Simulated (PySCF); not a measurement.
## Electronic structure of C₃H₁₁ClSi₃ in real space

```yaml
atoms:
  - { symbol: C, position_ang: [-1.5124, -2.0870, -0.4151] }
  - { symbol: C, position_ang: [-1.5191, -0.8001, -0.0931] }
  - { symbol: C, position_ang: [-2.6361, 0.1041, -0.5225] }
  - { symbol: Si, position_ang: [-0.1144, 0.0352, 0.8644] }
  - { symbol: Cl, position_ang: [1.0958, -1.4249, 1.6357] }
  - { symbol: Si, position_ang: [1.1630, 1.4264, -0.4947] }
  - { symbol: Si, position_ang: [3.2294, 0.6116, -1.1640] }
  - { symbol: H, position_ang: [-2.3103, -2.5427, -0.9827] }
  - { symbol: H, position_ang: [-0.7137, -2.7446, -0.1156] }
  - { symbol: H, position_ang: [-3.0986, 0.5692, 0.3465] }
  - { symbol: H, position_ang: [-3.3983, -0.4418, -1.0742] }
  - { symbol: H, position_ang: [-2.2509, 0.9042, -1.1534] }
  - { symbol: H, position_ang: [-0.7313, 0.6488, 2.0504] }
  - { symbol: H, position_ang: [1.3085, 2.7197, 0.1965] }
  - { symbol: H, position_ang: [0.3319, 1.7786, -1.6612] }
  - { symbol: H, position_ang: [4.2032, 0.6507, -0.0705] }
  - { symbol: H, position_ang: [3.1332, -0.7780, -1.6168] }
  - { symbol: H, position_ang: [3.8114, 1.3769, -2.2709] }
```

Geometry: GFN2-xTB.

These are results of PBE0/pcSseg-1, SCF density, gas phase, non-relativistic in PySCF 2.14.0, not measurements.

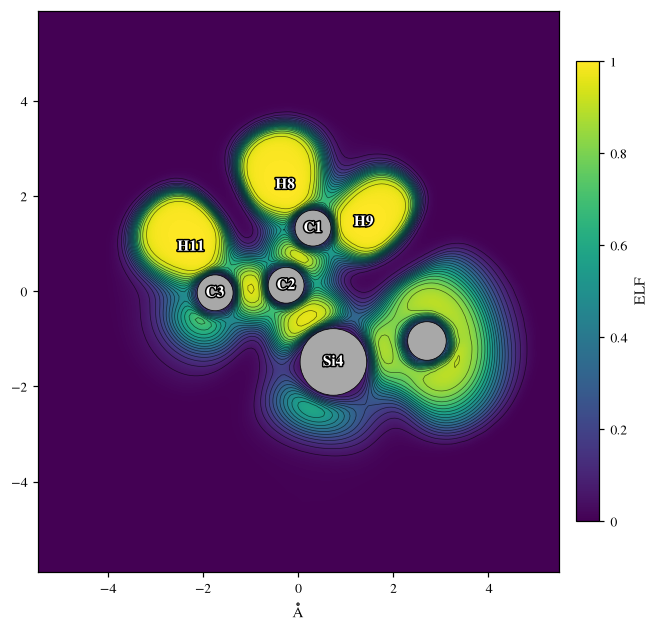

Figure 1. Electron localisation function on the plane of atoms C2, C1 and H9. Grey discs cover the atomic cores.

Q: Describe what can be read from this map.

A: Atoms in the plane: C, Si and H.
C–C (1.33 Å): the ELF peaks at about 0.95 between the atoms; a multiple bond.
C–Si (1.89 Å): the ELF peaks at about 0.95 between the atoms: a shared electron pair.
C–H (1.08 Å): the ELF climbs to about 1 towards the hydrogen, as it does in any bond to H: a covalent bond by its length.
C–C (1.50 Å): the ELF peaks at about 0.95 between the atoms, as expected for a covalent bond.
The ELF also peaks beside Cl5, away from the bonds: lone-pair regions.

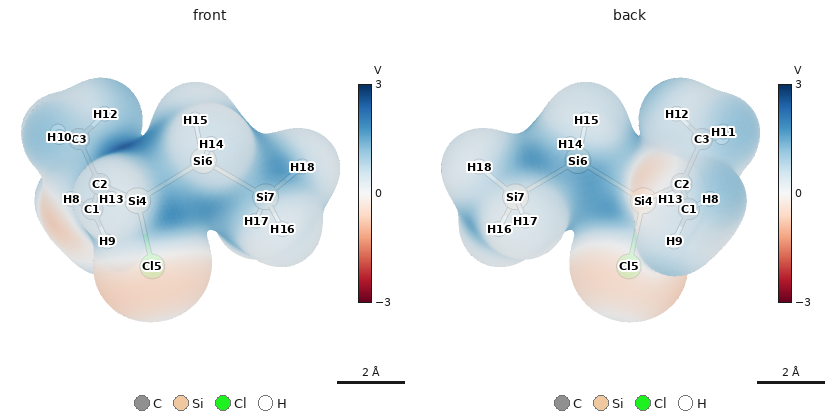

Figure 2. The electrostatic potential painted on the density surface at 0.004 e/bohr³, seen from the front and from behind; red is negative and blue positive.

Q: Where is the surface potential most negative and most positive?

A: The most negative region (about −0.6 V) lies over C1, C2 and Cl5, the most positive (about +2.2 V) over Si4.

Q: What dipole moment does the calculation give?

A: Its dipole moment is 1.89 D.

Timing: the PBE0/pcSseg-1 NMR shielding run behind this (18 atoms in its input) took 85 s (wall time) on one thread of Arm Neoverse N1, with a peak memory of 0.89 GiB. The host was shared with other jobs.
